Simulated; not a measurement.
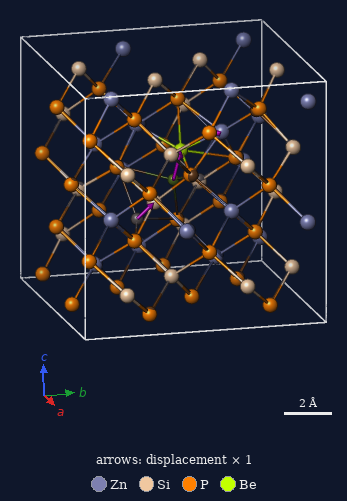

A relaxation of a defect cell of composition Zn16Si16P32Be (cell charge +2). The starting structure is drawn faded, the final one solid; purple arrows show the displacements, at their true length.

Style: ball-and-stick. Shown: the cell of the calculation, reduced to other axes (origin shifted), slightly off an axis. Lengths and directions refer to the drawn axes.

These are results of an electronic-structure code, DFT, PBEsol, PAW, plane waves, not measurements. Set-up: plane-wave cutoff 420 eV; k-point mesh 1 × 1 × 1; mesh shifted by (0.25, 0.25, 0.25); no spin polarisation; atoms relaxed in a fixed cell; force threshold 0.03 eV/Å; at most 80 steps.

Q: Which element moves most?

A: Beryllium: up to 1.60 Å, against 1.03 Å for silicon.

Q: What did the optimiser do to the structure, and how much energy did it gain?

A: The Be atom moves most: 1.60 Å along [−2 1 2]. By element the largest moves are Be 1.60 Å, Si 1.03 Å, Zn 0.32 Å, P 0.20 Å. The cell doesn't change. Near-neighbour distances that change, for instance: Be–P 3.570 → 2.262 Å, P–Si 3.249 → 2.267 Å, Be–Zn 3.293 → 2.333 Å, Be–P 3.503 → 2.564 Å. New bonds form: Be–P (3.57 → 2.26 Å), P–Si (3.25 → 2.27 Å). Among the angles between lasting bonds that change: P–Si–P 135.8° → 110.0°, Zn–P–Si 84.8° → 108.1°, Si–P–Si 89.6° → 111.6°. Over 12 geometry steps the energy falls by 17.280 eV per cell of the calculation. Largest force component: 46 eV/Å at the start, 0.012 eV/Å at the end.

Limits of the set-up: the cell is charged, on a uniform background, and energies carry no finite-size correction.

The PBEsol relaxation behind this (65 atoms in its input) needed 21 s on one NVIDIA GB300 GPU, with 8 threads of Arm Neoverse V2. The command was `dft run in.yaml --threads 8 --pin off --max-ram 118750MiB --runs-dir r --events-out ev --progress --plain --backend cuda --devices 0,`. The host was shared, and the program was a development build.
